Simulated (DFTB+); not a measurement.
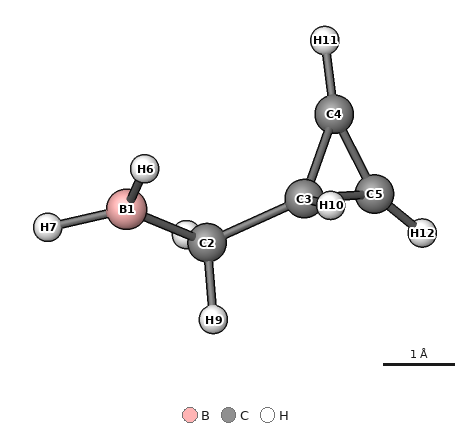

*The structure as given in the input (ball-and-stick view, seen at a tilt; atoms are numbered from 1 in the order of the input).*

## Single-point calculation, with input and output: C4H7B

- system: C4H7B, SMILES BCC1C=C1
- method: GFN2-xTB, R-SCC, dispersion built in (DFTB+ 25.1)

The geometry comes from this level: GFN2-xTB.

**The input (dftb_in.hsd)**
```
Geometry = GenFormat {
  12 C
  B C H
     1  1     -1.077700     -0.841250      1.465590
     2  2      0.024600     -0.805360      0.349970
     3  2      0.507380      0.568120     -0.088510
     4  2     -0.089650      1.236690     -1.290270
     5  2      1.116440      0.775580     -1.444520
     6  3     -1.307150      0.104000      2.114320
     7  3     -1.653480     -1.838170      1.671180
     8  3     -0.273440     -1.376030     -0.534810
     9  3      0.881930     -1.356450      0.761250
    10  3      0.847340      1.189330      0.738120
    11  3     -0.945300      1.727510     -1.684250
    12  3      1.969040      0.616030     -2.058070
}
Hamiltonian = xTB {
  Method = "GFN2-xTB"
  Filling = Fermi {
    Temperature [Kelvin] = 3000
  }
}
Options {
  WriteResultsTag = Yes
}
ParserOptions {
  ParserVersion = 14
}
```

Command:
```bash
dftb+ > dftb.out
```

**What the program printed**
```
|  DFTB+ development version (commit: a23bfb2)

Reading input file 'dftb_in.hsd'
Parser version: 14

--------------------------------------------------------------------------------

Processed input in HSD format written to 'dftb_pin.hsd'

Starting initialization...
--------------------------------------------------------------------------------
OpenMP threads:              1
Chosen random seed:          135760891
Current stacksize:           unlimited
Mode:                        Static calculation
Self consistent charges:     Yes
SCC-tolerance:                 0.100000E-04
Max. scc iterations:                    100
Shell resolved Hubbard:      Yes
Spin polarisation:           No
Nr. of up electrons:            13.000000
Nr. of down electrons:          13.000000
Periodic boundaries:         No
Electronic solver:           Relatively robust
Mixer:                       Broyden mixer
Mixing parameter:                  0.200000
Nr. of chrg. vec. in memory:            100
Max. SCC-cycles:                        100
tblite library version:      0.3.0
-> parametrization:          GFN2-xTB
-> repulsion:                Yes
-> dispersion:               Yes
-> halogen bonding:          No
-> electrostatics:           Yes
   -> isotropic:             Yes
   -> anisotropic:           Yes
   -> third-order:           Yes
Electronic temperature:              0.950045E-02 H      0.258520E+00 eV
Initial charges:             Set automatically (system chrg:   0.000E+00)
Included shells:             B:  s, p
                             C:  s, p
                             H:  s
Extra options:
                             Mulliken analysis

--------------------------------------------------------------------------------

***  Geometry step: 0

 iSCC Total electronic   Diff electronic      SCC error
    1   -0.13436463E+02    0.00000000E+00    0.13022442E+01
    2   -0.13470208E+02   -0.13436463E+02    0.97629189E+00
    3   -0.13438973E+02   -0.33744963E-01    0.42849701E+00
    4   -0.13466976E+02    0.31235151E-01    0.15833183E+00
    5   -0.13467449E+02   -0.28003224E-01    0.12800647E+00
    6   -0.13470249E+02   -0.47299942E-03    0.27150305E-01
    7   -0.13470745E+02   -0.28002814E-02    0.11853247E-01
    8   -0.13470678E+02   -0.49603160E-03    0.30582444E-02
    9   -0.13470685E+02    0.67069917E-04    0.91698772E-03
   10   -0.13470706E+02   -0.72664242E-05    0.40482740E-03
   11   -0.13470711E+02   -0.20261233E-04    0.86965168E-04
   12   -0.13470713E+02   -0.57473942E-05    0.18979800E-03
   13   -0.13470713E+02   -0.15235286E-05    0.93738917E-04
   14   -0.13470712E+02   -0.13299825E-06    0.22662250E-04
   15   -0.13470712E+02    0.71282251E-06    0.11753098E-04
   16   -0.13470712E+02   -0.32406486E-08    0.69001033E-06

Total Energy:                      -13.2436070743 H         -360.3769 eV
Extrapolated to 0K:                -13.2437711066 H         -360.3813 eV
Total Mermin free energy:          -13.2439351388 H         -360.3858 eV
Force related energy:              -13.2439351388 H         -360.3858 eV

--------------------------------------------------------------------------------
--------------------------------------------------------------------------------
--------------------------------------------------------------------------------
Missing                                +       0.01 (100.0%)       0.01 (100.0%)
Total                                  =       0.01 (100.0%)       0.01 (100.0%)
--------------------------------------------------------------------------------
```

**File detailed.out**
```
Fermi distribution function

Calculation with static geometry

********************************************************************************
 iSCC Total electronic   Diff electronic      SCC error
   16   -0.13470712E+02   -0.32406486E-08    0.69001033E-06
********************************************************************************

 Total charge:    -0.00000000

 Atomic gross charges (e)
 Atom           Charge
    1       0.24218814
    2      -0.14589800
    3      -0.01823457
    4      -0.04181810
    5      -0.04347980
    6      -0.08966922
    7      -0.09454500
    8       0.03690768
    9       0.05357804
   10       0.00947007
   11       0.04533264
   12       0.04616811

Nr. of electrons (up):     26.00000000
Atom populations (up)
 Atom       Population
    1       2.75781186
    2       4.14589800
    3       4.01823457
    4       4.04181810
    5       4.04347980
    6       1.08966922
    7       1.09454500
    8       0.96309232
    9       0.94642196
   10       0.99052993
   11       0.95466736
   12       0.95383189

l-shell populations (up)
 Atom Sh.   l       Population
    1   1   0       0.95709261
    1   2   1       1.80071925
    2   1   0       1.05943354
    2   2   1       3.08646447
    3   1   0       1.03243748
    3   2   1       2.98579709
    4   1   0       1.07243738
    4   2   1       2.96938072
    5   1   0       1.07201389
    5   2   1       2.97146591
    6   1   0       1.08966922
    7   1   0       1.09454500
    8   1   0       0.96309232
    9   1   0       0.94642196
   10   1   0       0.99052993
   11   1   0       0.95466736
   12   1   0       0.95383189

Orbital populations (up)
 Atom Sh.   l   m       Population  Label
    1   1   0   0       0.95709261  s
    1   2   1  -1       0.81424435  p_y
    1   2   1   0       0.52707781  p_z
    1   2   1   1       0.45939710  p_x
    2   1   0   0       1.05943354  s
    2   2   1  -1       0.98329482  p_y
    2   2   1   0       1.04792037  p_z
    2   2   1   1       1.05524927  p_x
    3   1   0   0       1.03243748  s
    3   2   1  -1       0.98651846  p_y
    3   2   1   0       0.85410306  p_z
    3   2   1   1       1.14517557  p_x
    4   1   0   0       1.07243738  s
    4   2   1  -1       0.95414480  p_y
    4   2   1   0       1.05728284  p_z
    4   2   1   1       0.95795308  p_x
    5   1   0   0       1.07201389  s
    5   2   1  -1       1.00362838  p_y
    5   2   1   0       1.00867283  p_z
    5   2   1   1       0.95916471  p_x
    6   1   0   0       1.08966922  s
    7   1   0   0       1.09454500  s
    8   1   0   0       0.96309232  s
    9   1   0   0       0.94642196  s
   10   1   0   0       0.99052993  s
   11   1   0   0       0.95466736  s
   12   1   0   0       0.95383189  s

Fermi level:                        -0.3129959092 H           -8.5171 eV
Band energy:                       -12.6803537167 H         -345.0500 eV
TS:                                  0.0003280645 H            0.0089 eV
Band free energy (E-TS):           -12.6806817812 H         -345.0589 eV
Extrapolated E(0K):                -12.6805177489 H         -345.0544 eV
Input / Output electrons (q):     26.0000000000     26.0000000000

Energy H0:                         -13.5050411588 H         -367.4909 eV
Energy SCC:                          0.0343288042 H            0.9341 eV
Total Electronic energy:           -13.4707123546 H         -366.5567 eV
Repulsive energy:                    0.2331263417 H            6.3437 eV
Total energy:                      -13.2436070743 H         -360.3769 eV
Extrapolated to 0:                 -13.2437711066 H         -360.3813 eV
Total Mermin free energy:          -13.2439351388 H         -360.3858 eV
Force related energy:              -13.2439351388 H         -360.3858 eV

Non-constrained calculation

SCC converged

Dipole moment:    0.19789599   -0.04663008   -0.27260709 au
Dipole moment:    0.50300148   -0.11852186   -0.69289817 Debye
```

**File band.out**
```
 KPT            1  SPIN            1  KWEIGHT    1.0000000000000000
     1    -17.4929  2.00000
     2    -16.0254  2.00000
     3    -14.9224  2.00000
     4    -14.8836  2.00000
     5    -13.8268  2.00000
     6    -13.5013  2.00000
     7    -13.1784  2.00000
     8    -12.5690  2.00000
     9    -12.1944  2.00000
    10    -11.5259  1.99998
    11    -11.4372  1.99998
    12    -10.5552  1.99925
    13    -10.4166  1.99871
    14     -6.7391  0.00206
    15     -5.6055  0.00003
    16     -0.8247  0.00000
    17      1.9614  0.00000
    18      3.4707  0.00000
    19      4.6694  0.00000
    20      4.9957  0.00000
    21      5.3659  0.00000
    22      6.6051  0.00000
    23      8.1249  0.00000
    24      9.9060  0.00000
    25     10.3843  0.00000
    26     11.2117  0.00000
    27     24.0436  0.00000
```

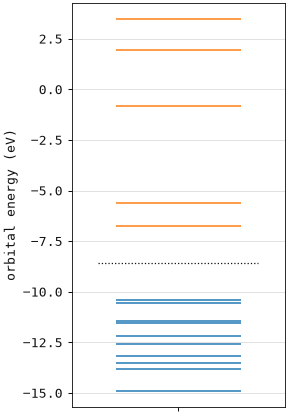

*Orbital energies near the frontier; the dotted line parts filled from empty levels, and levels within 0.02 eV of each other stand side by side.*

Highest filled −10.42 eV, lowest empty −6.74 eV, 3.68 eV apart.

**Results in brief**

| quantity | value |
| --- | --- |
| outcome | converged |
| Mermin free energy | −13.243935 hartree |
| basis functions | 27 |
| HOMO | −10.42 eV |
| LUMO | −6.74 eV |
| dipole moment | 0.86 D |
| hardware | 1 thread of Intel Xeon (Granite Rapids), 32 GiB of memory available, shared host |
| peak memory | 0.074 GiB |

**Notes**

Settings chosen away from the usual ones: electronic_temperature. These settings are looser than, or depart from, a standard set-up, so the numbers are not reference values for this system.

Run time: the DFTB+ run behind this (12 atoms in its input) needed 0.04 s of wall time on one thread of Intel Xeon 6975P-C (Granite Rapids). The machine was shared with other jobs, which can slow a run.
